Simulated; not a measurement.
## How fast states decay through BaAsCSCl

Wanted: the relaxed cell of BaAsCSCl, its band edges and its decay constants. It is built by putting As for N in the BaCSNCl structure of space group P2_1/m, with the volume rescaled by atomic radii. The parent structure comes from the Materials Project.

Program: an electronic-structure code. Level of theory: LDA DFT, plane waves, PAW files, in the first sound run; inputs show where later runs differ. Results are calculated unless marked as measured.

The structure was built from a prototype and need not be the compound's stable phase.

### Step 1. Starting point

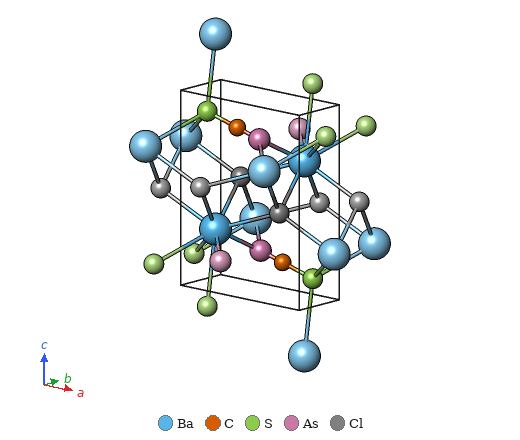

Start, viewed slightly off an axis; barium blue, carbon orange, sulfur green, arsenic pink, chlorine grey. Some periodic images of atoms are drawn too.

### Step 2. Relaxing the new crystal

The substituted atoms don't fit the parent's cell, so cell and atoms relax together. A small smearing keeps the run stable in case the gap closes on the way.

File input.yaml:

```yaml
crystal:
  lattice:
    - [6.159262053, 0.0, 0.0]
    - [0.0, 4.8850424938, 0.0]
    - [-1.4048038069, 0.0, 9.168717262]
  atoms:
    - { symbol: Ba, position: [0.789897, 0.75, 0.698589] }
    - { symbol: Ba, position: [0.210103, 0.25, 0.301411] }
    - { symbol: C, position: [0.393937, 0.25, 0.845616] }
    - { symbol: C, position: [0.606063, 0.75, 0.154384] }
    - { symbol: S, position: [0.859856, 0.75, 0.103896] }
    - { symbol: S, position: [0.140144, 0.25, 0.896104] }
    - { symbol: As, position: [0.579011, 0.25, 0.809048] }
    - { symbol: As, position: [0.420989, 0.75, 0.190952] }
    - { symbol: Cl, position: [0.747826, 0.25, 0.451632] }
    - { symbol: Cl, position: [0.252174, 0.75, 0.548368] }
kpoints:
  mp_grid: { grid: [4, 4, 4] }
scf:
  occupations: { method: gaussian, width: 0.03 }
hamiltonian:
  xc: lda
output:
  forces: true
  stress: true
relax:
  f_tol: 0.02
  max_steps: 60
  cell: {}
```

Command:

```console
dft run input.yaml --threads 2 --pin off --max-ram 4096MiB --backend cpu --events-out ev --progress --plain --runs-dir out
```

Numbers of over 12 decimals in the logs are rounded to 6 here.

Log:

```text
Engine: dft, x86_64-unknown-linux-gnu
Pseudopotentials: kind: paw
Pseudopotential: Ba, paw, valence charge 10, recommended cutoff 420 eV (normal), Ba.paw
Pseudopotential: C, paw, valence charge 4, recommended cutoff 420 eV (normal), C.paw
Pseudopotential: S, paw, valence charge 6, recommended cutoff 420 eV (normal), S.paw
Pseudopotential: As, paw, valence charge 15, recommended cutoff 420 eV (normal), As.paw
Pseudopotential: Cl, paw, valence charge 7, recommended cutoff 420 eV (normal), Cl.paw
Functional definition: SPW92
  exchange = slater_x
  correlation = pw_c
Crystal: 10 atoms, lattice volume = 275.871 Å³
Basis set: ecut = 420 eV, 5379 PW (Γ)
Bands: 52, of which v1, the nominal top of the filled ones, is band 42 counted from 1 (41 counted from 0)
Symmetry: 4 space group operations
Space group: P21/m (ITA 11), of the structure as read, at distance tolerance 6.5e-5 Å
k-points: 30 of 64
Non-local potential: Ba, projectors of the file, l = 0: 3, l = 1: 2, l = 2: 2, l = 3: 2
Non-local potential: C, projectors of the file, l = 0: 2, l = 1: 2, l = 2: 1
Non-local potential: S, projectors of the file, l = 0: 2, l = 1: 2, l = 2: 2
Non-local potential: As, projectors of the file, l = 0: 2, l = 1: 2, l = 2: 3, l = 3: 1
Non-local potential: Cl, projectors of the file, l = 0: 2, l = 1: 2, l = 2: 2
PAW form: soft (Blöchl's): semilocal exchange-correlation on the pseudo side does not see the compensation charge
PAW frozen core: Ba, regenerated for the run's functional, and the local potential with it (the file was generated under x = pbe(κ = 0.804, μ = 0.219515), c = pbe(β = 0.066725))
PAW frozen core: C, regenerated for the run's functional, and the local potential with it (the file was generated under x = pbe(κ = 0.804, μ = 0.219515), c = pbe(β = 0.066725))
PAW frozen core: S, regenerated for the run's functional, and the local potential with it (the file was generated under x = pbe(κ = 0.804, μ = 0.219515), c = pbe(β = 0.066725))
PAW frozen core: As, regenerated for the run's functional, and the local potential with it (the file was generated under x = pbe(κ = 0.804, μ = 0.219515), c = pbe(β = 0.066725))
PAW frozen core: Cl, regenerated for the run's functional, and the local potential with it (the file was generated under x = pbe(κ = 0.804, μ = 0.219515), c = pbe(β = 0.066725))
PAW one-centre angular grid: Ba, 194 points (default); XC on 64 Gauss nodes
PAW one-centre angular grid: C, 110 points (default); XC on 64 Gauss nodes
PAW one-centre angular grid: S, 110 points (default); XC on 64 Gauss nodes
PAW one-centre angular grid: As, 590 points (default); XC on 64 Gauss nodes
PAW one-centre angular grid: Cl, 110 points (default); XC on 64 Gauss nodes
Initial density: superposition of atomic densities (neutral atoms: chi_scale 0, normalization atom), corrected by the library's trained network
Initial wavefunctions: pseudopotential atomic-orbital guess
Functional: x = slater, c = lda
SCF iter   1: F=—  HF=-25405.775794 eV  |F-HF|=—  |Δ(HF+E_count)|=         —  Δρ=7.37e-3  dr2=1.25e-1  ethr=1.77e-3  ⟨swp⟩=9.9  Hψ=7898  notcnv=0  defer=7
preconditioner: auto → Resta (q_TF=auto, 2.238 Å⁻¹)  ε∞=3.6  [insulator: Δε(μ)=2.553 eV  Ē_g=10.831 eV  σ=0.030 eV  W_gap=1.00  n_scr=48 (ndim 8)  ℏωp=17.3 eV  f_vac=0.058  D(μ)=0.00/eV (n_scr^D=0)  ε∞_Penn≈3.6]
SCF iter   2: F=—  HF=-25405.779726 eV  |F-HF|=—  |Δ(HF+E_count)|=   3.93e-3  Δρ=3.79e-3  dr2=3.74e-2  ethr=1.49e-4  ⟨swp⟩=2.8  Hψ=2496  notcnv=0  defer=137
SCF iter   3: F=—  HF=-25405.783623 eV  |F-HF|=—  |Δ(HF+E_count)|=   3.90e-3  Δρ=1.51e-3  dr2=9.51e-3  ethr=4.45e-5  ⟨swp⟩=3.0  Hψ=3009  notcnv=0  defer=137
SCF iter   4: F=—  HF=-25405.781467 eV  |F-HF|=—  |Δ(HF+E_count)|=   2.16e-3  Δρ=3.56e-4  dr2=3.87e-4  ethr=1.13e-5  ⟨swp⟩=2.0  Hψ=2746  notcnv=0  defer=137
SCF iter   5: F=—  HF=-25405.781459 eV  |F-HF|=—  |Δ(HF+E_count)|=   8.09e-6  Δρ=1.44e-4  dr2=9.76e-5  ethr=4.61e-7  ⟨swp⟩=2.0  Hψ=2371  notcnv=0  defer=137
SCF iter   6: F=—  HF=-25405.781531 eV  |F-HF|=—  |Δ(HF+E_count)|=   7.17e-5  Δρ=5.29e-5  dr2=1.30e-5  ethr=1.16e-7  ⟨swp⟩=2.0  Hψ=2331  notcnv=0  defer=137
SCF iter   7: F=—  HF=-25405.781535 eV  |F-HF|=—  |Δ(HF+E_count)|=   3.50e-6  Δρ=1.57e-5  dr2=1.17e-6  ethr=1.54e-8  ⟨swp⟩=2.0  Hψ=2070  notcnv=0  defer=137
SCF iter   8: F=—  HF=-25405.781534 eV  |F-HF|=—  |Δ(HF+E_count)|=   2.55e-8  Δρ=5.06e-6  dr2=1.17e-7  ethr=1.39e-9  ⟨swp⟩=2.0  Hψ=2683  notcnv=0  defer=137
SCF iter   9: F=-25405.781534 eV  HF=-25405.781534 eV  |F-HF|=2.46e-9  |Δ(HF+E_count)|=   1.86e-8  Δρ=2.02e-6  dr2=1.60e-8  ethr=1.19e-10  ⟨swp⟩=4.8  Hψ=5526  notcnv=0
SCF 1 converged in 9 iterations: F = -25405.781534 eV  dr2 = 1.60e-8
  greatest PAW one-centre occupation: 0.999 electrons in one spin orbital (limit 2), on the As atom at site 7 (counted from 0), in its partial waves of l = 2
relax step   1: F+E_penalty+E_count = -25405.78153448 eV  Δ(F+E_penalty+E_count) = +0.000e0 eV  max|allowed force component| = 5.788e1 eV/Å  Δτ_max = 0.0000 Å  P = +25.785 GPa  Ω = 275.871 Å³  (9 SCF iters, dr2 threshold 1.00e-7 eV, accepted)
Crystal: 10 atoms, lattice volume = 272.148 Å³
Basis set: ecut = 420 eV, 5339 PW (Γ)
Initial density: handed on by an earlier stage of this run
Initial wavefunctions: those handed on with the density
iter 1 solved again at ethr=2.56e-3 eV; its pass at ethr=3.10e-3 eV (dr2=2.15e0 eV) is discarded
SCF iter   1: F=—  HF=-25423.000796 eV  |F-HF|=—  |Δ(HF+E_count)|=         —  Δρ=2.71e-2  dr2=2.18e0  ethr=2.56e-3  ⟨swp⟩=1.1  Hψ=9256  notcnv=0
preconditioner: auto → Resta (q_TF=auto, 2.243 Å⁻¹)  ε∞=3.7  [insulator: Δε(μ)=2.021 eV  Ē_g=10.616 eV  σ=0.030 eV  W_gap=1.00  n_scr=48 (ndim 8)  ℏωp=17.4 eV  f_vac=0.049  D(μ)=0.00/eV (n_scr^D=0)  ε∞_Penn≈3.7]
SCF iter   2: F=—  HF=-25422.506857 eV  |F-HF|=—  |Δ(HF+E_count)|=   4.94e-1  Δρ=1.17e-2  dr2=3.06e-1  ethr=2.56e-3  ⟨swp⟩=3.2  Hψ=2796  notcnv=0
SCF iter   3: F=—  HF=-25422.443009 eV  |F-HF|=—  |Δ(HF+E_count)|=   6.38e-2  Δρ=4.88e-3  dr2=6.00e-2  ethr=3.64e-4  ⟨swp⟩=3.0  Hψ=2847  notcnv=0  defer=166
SCF iter   4: F=—  HF=-25422.433299 eV  |F-HF|=—  |Δ(HF+E_count)|=   9.71e-3  Δρ=9.10e-4  dr2=2.98e-3  ethr=7.15e-5  ⟨swp⟩=3.0  Hψ=2697  notcnv=0  defer=166
SCF iter   5: F=—  HF=-25422.433025 eV  |F-HF|=—  |Δ(HF+E_count)|=   2.75e-4  Δρ=2.88e-4  dr2=4.22e-4  ethr=3.55e-6  ⟨swp⟩=2.0  Hψ=2646  notcnv=0  defer=166
SCF iter   6: F=—  HF=-25422.433065 eV  |F-HF|=—  |Δ(HF+E_count)|=   4.05e-5  Δρ=1.18e-4  dr2=5.90e-5  ethr=5.03e-7  ⟨swp⟩=2.0  Hψ=2742  notcnv=0  defer=166
[...]
relax step  23: F+E_penalty+E_count = -25425.83679298 eV  Δ(F+E_penalty+E_count) = +5.008e-4 eV  max|allowed force component| = 4.541e-2 eV/Å  Δτ_max = 0.0393 Å  P = +0.093 GPa  Ω = 227.128 Å³  energy of the carried Pulay correction = +3.590e-2 eV  (6 SCF iters, dr2 threshold 3.06e-7 eV, accepted)
relax step  24: F+E_penalty+E_count = -25425.83868455 eV  Δ(F+E_penalty+E_count) = -1.892e-3 eV  max|allowed force component| = 3.299e-2 eV/Å  Δτ_max = 0.0173 Å  P = +0.040 GPa  Ω = 226.976 Å³  energy of the carried Pulay correction = +3.602e-2 eV  (6 SCF iters, dr2 threshold 2.25e-7 eV, accepted)
relax step  25: F+E_penalty+E_count = -25425.83876453 eV  Δ(F+E_penalty+E_count) = -7.998e-5 eV  max|allowed force component| = 2.513e-2 eV/Å  Δτ_max = 0.0019 Å  P = +0.043 GPa  Ω = 226.931 Å³  energy of the carried Pulay correction = +3.606e-2 eV  (6 SCF iters, dr2 threshold 6.80e-8 eV, accepted)
relax step  26: F+E_penalty+E_count = -25425.83899606 eV  Δ(F+E_penalty+E_count) = -2.315e-4 eV  max|allowed force component| = 1.018e-2 eV/Å  Δτ_max = 0.0085 Å  P = +0.013 GPa  Ω = 226.889 Å³  energy of the carried Pulay correction = +3.609e-2 eV  (6 SCF iters, dr2 threshold 3.95e-8 eV, accepted)
relax step  27: F+E_penalty+E_count = -25425.89709994 eV  Δ(F+E_penalty+E_count) = -5.810e-2 eV  max|allowed force component| = 1.354e-2 eV/Å  Δτ_max = 0.0000 Å  P = +0.215 GPa  Ω = 226.889 Å³  stress off target by 7.03e-1 GPa  SCF on the basis re-selected at this cell (its energy is not comparable with the rows above)  (7 SCF iters)
relax step  28: F+E_penalty+E_count = -25425.90294557 eV  Δ(F+E_penalty+E_count) = -5.846e-3 eV  max|allowed force component| = 1.113e-1 eV/Å  Δτ_max = 0.0504 Å  P = +0.144 GPa  Ω = 228.757 Å³  energy of the carried Pulay correction = -8.122e-4 eV  (6 SCF iters, dr2 threshold 1.00e-6 eV, accepted)
relax step  29: F+E_penalty+E_count = -25425.90590795 eV  Δ(F+E_penalty+E_count) = -2.962e-3 eV  max|allowed force component| = 3.563e-2 eV/Å  Δτ_max = 0.0420 Å  P = -0.037 GPa  Ω = 228.707 Å³  energy of the carried Pulay correction = -7.522e-4 eV  (6 SCF iters, dr2 threshold 9.81e-7 eV, accepted)
relax step  30: F+E_penalty+E_count = -25425.90651848 eV  Δ(F+E_penalty+E_count) = -6.105e-4 eV  max|allowed force component| = 2.705e-2 eV/Å  Δτ_max = 0.0141 Å  P = +0.026 GPa  Ω = 228.233 Å³  energy of the carried Pulay correction = -5.561e-4 eV  (6 SCF iters, dr2 threshold 7.93e-8 eV, accepted)
relax step  31: F+E_penalty+E_count = -25425.90665465 eV  Δ(F+E_penalty+E_count) = -1.362e-4 eV  max|allowed force component| = 8.193e-3 eV/Å  Δτ_max = 0.0098 Å  P = +0.023 GPa  Ω = 228.392 Å³  energy of the carried Pulay correction = -6.242e-4 eV  (6 SCF iters, dr2 threshold 4.57e-8 eV, accepted)
iter 1 solved again at ethr=9.93e-7 eV; its pass at ethr=3.10e-3 eV (dr2=8.35e-4 eV) is discarded
SCF iter   1: F=—  HF=-25425.907648 eV  |F-HF|=—  |Δ(HF+E_count)|=         —  Δρ=3.94e-5  dr2=4.28e-7  ethr=9.93e-7  ⟨swp⟩=3.0  Hψ=11619  notcnv=0
eigensolver tolerance schedule: the retry pair's looser diagonalisation over-reported the residual by 1948.11 of it (diagonalisation noise at 1.66 of the residual, at the tolerance the schedule requests for it); recorded, not acted on — ethr = c·dr2/N_el stays at c = 1.0e-1
preconditioner: auto → Resta (q_TF=auto, 2.309 Å⁻¹)  ε∞=4.1  [insulator: Δε(μ)=1.152 eV  Ē_g=10.777 eV  σ=0.030 eV  W_gap=1.00  n_scr=42 (ndim 8)  ℏωp=19.0 eV  f_vac=0.000  D(μ)=0.00/eV (n_scr^D=0)  ε∞_Penn≈4.1]
SCF iter   2: F=—  HF=-25425.907576 eV  |F-HF|=—  |Δ(HF+E_count)|=   7.22e-5  Δρ=2.07e-5  dr2=1.16e-7  ethr=5.10e-10  ⟨swp⟩=2.8  Hψ=3212  notcnv=0
SCF iter   3: F=—  HF=-25425.907577 eV  |F-HF|=—  |Δ(HF+E_count)|=   2.62e-7  Δρ=4.14e-6  dr2=7.77e-9  ethr=1.38e-10  ⟨swp⟩=2.0  Hψ=2820  notcnv=0
SCF iter   4: F=—  HF=-25425.907577 eV  |F-HF|=—  |Δ(HF+E_count)|=   2.09e-9  Δρ=6.56e-7  dr2=8.46e-10  ethr=9.25e-12  ⟨swp⟩=2.0  Hψ=2820  notcnv=0
iter 5 did not close the SCF: its close was put off for the readings that it lacked (scf_convergence_deferred on its scf_iter line)
SCF iter   5: F=-25425.907577 eV  HF=-25425.907577 eV  |F-HF|=2.18e-11  |Δ(HF+E_count)|=  7.64e-10  Δρ=1.55e-7  dr2=3.86e-11  ethr=1.01e-12  ⟨swp⟩=2.0  Hψ=2820  notcnv=0
SCF iter   6: F=-25425.907577 eV  HF=-25425.907577 eV  |F-HF|=7.28e-12  |Δ(HF+E_count)|=  7.28e-12  Δρ=3.07e-8  dr2=2.89e-12  ethr=1.00e-12  ⟨swp⟩=3.0  Hψ=5720  notcnv=0
SCF 32 converged in 6 iterations: F = -25425.907577 eV  dr2 = 2.89e-12
relax step  32: F+E_penalty+E_count = -25425.90757657 eV  Δ(F+E_penalty+E_count) = -9.219e-4 eV  max|allowed force component| = 7.969e-3 eV/Å  Δτ_max = 0.0000 Å  P = +0.028 GPa  Ω = 228.392 Å³  stress off target by 4.30e-2 GPa  SCF on the basis re-selected at this cell (its energy is not comparable with the rows above)  (6 SCF iters)
basis re-selected at this cell: Δ(F+E_penalty+E_count) = -9.219e-4 eV, ΔP = +0.005 GPa vs the last step (what re-selecting the basis moved, of the pressure what is left beyond the Pulay correction that the steps carried, after the strain that the cell walked since its last selection, with what the two solves' SCF thresholds leave and, on support functions, any second-order correction that the steps lacked; it is no m [...]
SCF converged after 6 iterations
Free energy (F): -25425.907577 eV
Harris-Foulkes:  -25425.907577 eV  (|F-HF|=7.28e-12)
Internal energy: -25425.907577 eV  (E = F + TS)
E sigma→0 (E₀):  -25425.907577 eV
Fermi energy:    7.679452 eV
--- Per-component energies (eV) ---
  E_band       = -661.550191
  E_kinetic    = 1257.166489
  E_local      = -5899.880145  (includes V_loc(G=0)·N_el)
  E_nonlocal   = -1033.054778
  E_hartree    = 2812.303995
  E_xc         = -990.780007
  E_vxc        = -966.804957  (∫ρ·V_xc dr)
  E_paw        = -16192.852925  (= ΣΔE_a)
  E_vpaw       = 356.415034  (= ΣTr[D̂ρ^β])
  E_aug_tail   = 0.000235  (compensation charges beyond the density's cutoff)
  E_ewald      = -5384.338974
  E_core_change = 5.528535  (= ΣΔE_core)
  E_smearing   = -0.000000  (= −TS)
  E_closure    = 0.000000  (closes the sum)
  Σ components = -25425.907577   (vs F -25425.907577, Δ=0.00e0)
--- Forces (eV/Å), atoms counted from 1 ---
  atom   1  Ba     0.00204699    -0.00000000    -0.00140969
  atom   2  Ba    -0.00204699     0.00000000     0.00140969
  atom   3  C     -0.00796920     0.00000000     0.00234131
  atom   4  C      0.00796920    -0.00000000    -0.00234131
  atom   5  S     -0.00644519     0.00000000    -0.00042093
  atom   6  S      0.00644519    -0.00000000     0.00042093
  atom   7  As     0.00198986     0.00000000     0.00006774
  atom   8  As    -0.00198986    -0.00000000    -0.00006774
  atom   9  Cl     0.00432329    -0.00000000     0.00029518
  atom  10  Cl    -0.00432329     0.00000000    -0.00029518
  max |Σ_I F_I| component: 8.67e-19 eV/Å
--- Stress (GPa, compression-positive) ---
        0.041199       0.000000       0.008746
        0.000000       0.041166      -0.000000
        0.008746      -0.000000       0.001209
  P = ⅓ Tr σ = 0.0279 GPa (0.279 kbar)
--- Relaxed structure (30 steps of the walk, 29 accepted, 2 SCFs on fresh bases) ---
  F+E_penalty+E_count = -25425.90757657 eV   max|allowed force component| = 7.969e-3 eV/Å   (the final SCF, on the basis selected at the relaxed cell)
  cell:  # Å, volume = 228.3924 Å³
    - [6.345959, 0, 0.454548]
    - [0, 5.902705, 0]
    - [-0.770742, 0, 6.042034]
  atoms:
    - { symbol: Ba, position: [0.754187, 0.750000, 0.631582] }
    - { symbol: Ba, position: [0.245813, 0.250000, 0.368418] }
    - { symbol: C, position: [0.336218, 0.250000, 0.860721] }
    - { symbol: C, position: [0.663782, 0.750000, 0.139279] }
    - { symbol: S, position: [0.916972, 0.750000, 0.135811] }
    - { symbol: S, position: [0.083028, 0.250000, 0.864189] }
    - { symbol: As, position: [0.603835, 0.250000, 0.881331] }
    - { symbol: As, position: [0.396165, 0.750000, 0.118669] }
    - { symbol: Cl, position: [0.750775, 0.250000, 0.403773] }
    - { symbol: Cl, position: [0.249225, 0.750000, 0.596227] }
```

Elapsed: 3.9 min, on 2 threads of Intel Xeon Platinum 8559C (Emerald Rapids), shared host; peak memory 0.84 GiB.

Step by step (22 of 32):

| step | energy less that of the first step (eV) | largest force component (eV/Å) | pressure (GPa) | volume (Å³) |
| --- | --- | --- | --- | --- |
| 1 | 0.0000 | 57.8768 | 25.78 | 275.87 |
| 2 | -16.6515 | 14.8162 | 5.79 | 272.15 |
| 4 | -19.6114 | 1.2436 | 1.52 | 248.75 |
| 5 | -19.7403 | 0.7554 | 1.12 | 247.83 |
| 7 | -19.8782 | 0.1015 | -0.20 | 249.35 |
| 8 | -19.9095 | 0.3175 | -0.29 | 246.00 |
| 10 | -19.9293 | 0.0462 | -0.05 | 243.09 |
| 11 | -19.9331 | 0.0337 | 0.01 | 242.25 |
| 13 | -19.9461 | 0.0881 | -0.08 | 238.03 |
| 14 | -19.9552 | 0.1491 | -0.33 | 236.34 |
| 16 | -19.9949 | 0.2103 | 0.34 | 231.20 |
| 17 | -19.9127 | 0.8507 | -1.09 | 228.68 |
| 19 | -20.0241 | 0.2614 | -0.09 | 228.99 |
| 20 | -20.0440 | 0.2481 | -0.02 | 225.76 |
| 22 | -20.0558 | 0.0700 | 0.08 | 226.31 |
| 23 | -20.0553 | 0.0454 | 0.09 | 227.13 |
| 25 | -20.0572 | 0.0251 | 0.04 | 226.93 |
| 26 | -20.0575 | 0.0102 | 0.01 | 226.89 |
| 28 | -20.1214 | 0.1113 | 0.14 | 228.76 |
| 29 | -20.1244 | 0.0356 | -0.04 | 228.71 |
| 31 | -20.1251 | 0.0082 | 0.02 | 228.39 |
| 32* | -20.1260 | 0.0080 | 0.03 | 228.39 |

Relaxation steps marked * repeat the geometry before them on a plane-wave basis chosen anew for their cell, so energy and pressure can jump there. Other such steps can lie between the rows shown. Relaxation step 17 was tried and not accepted.

Forces are held to the 4 operations that the run works with; a distortion that breaks them can't arise in this run.

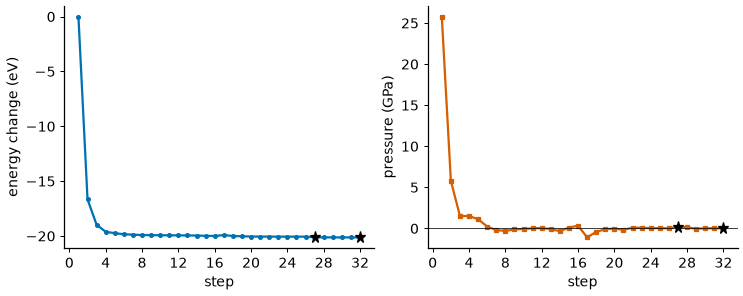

Energy and pressure along the relaxation. Stars mark steps on a basis chosen anew.

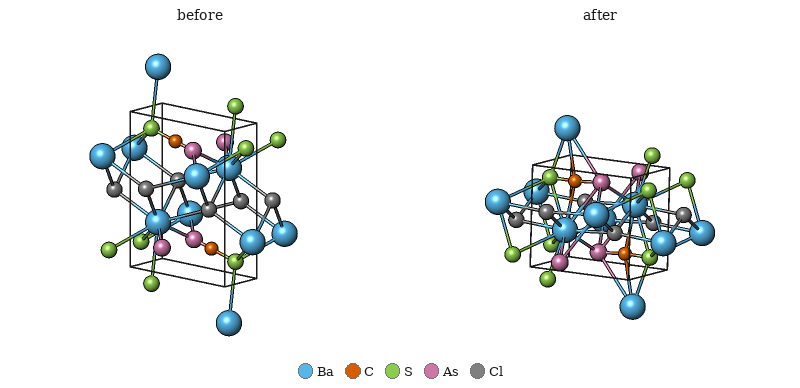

Before and after, at one scale.

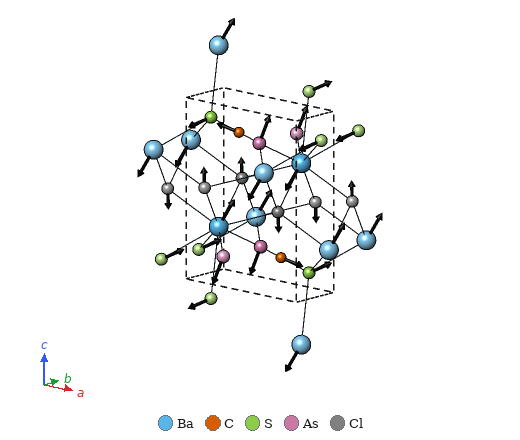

Displacements in the relaxation, exaggerated, measured against the changing cell; the longest in the cell stands for 0.46 Å. Some periodic images of atoms are drawn too.

| cell as run | before | after | change |
| --- | --- | --- | --- |
| a (Å) | 6.159 | 6.362 | +3.3 % |
| b (Å) | 4.885 | 5.903 | +20.8 % |
| c (Å) | 9.276 | 6.091 | -34.3 % |
| β (°) | 98.71 | 93.17 | -5.6 % |
| volume (Å³/atom) | 27.59 | 22.84 | -17.2 % |

The atoms that moved most (Å, as changes of fractional coordinates times the final cell):

| atom | dx | dy | dz | length |
| --- | --- | --- | --- | --- |
| As7 | 0.102 | 0.000 | 0.448 | 0.459 |
| As8 | -0.102 | 0.000 | -0.448 | 0.459 |
| Ba2 | 0.175 | 0.000 | 0.421 | 0.456 |
| Ba1 | -0.175 | 0.000 | -0.421 | 0.456 |
| S5 | 0.338 | 0.000 | 0.219 | 0.403 |
| S6 | -0.338 | 0.000 | -0.219 | 0.403 |
| C4 | 0.378 | 0.000 | -0.065 | 0.383 |
| C3 | -0.378 | 0.000 | 0.065 | 0.383 |

This step gave:

```yaml
free_energy: -25425.9076 eV
fermi_energy: 7.679 eV
pressure: 0.02786 GPa
```

The largest force component on a free atom ends at 0.0080 eV/Å.

[end of part 1 of 3]

[Logs are printed without paths, hosts, clocks, repeated set-up lines and the standing remarks that a program may print on its own settings, such as how far it seeks lower states.]

[Hosts, paths, dates, database ids (printed as entryN), source tags and the programs' standing remarks are cut or masked in the printed files.]
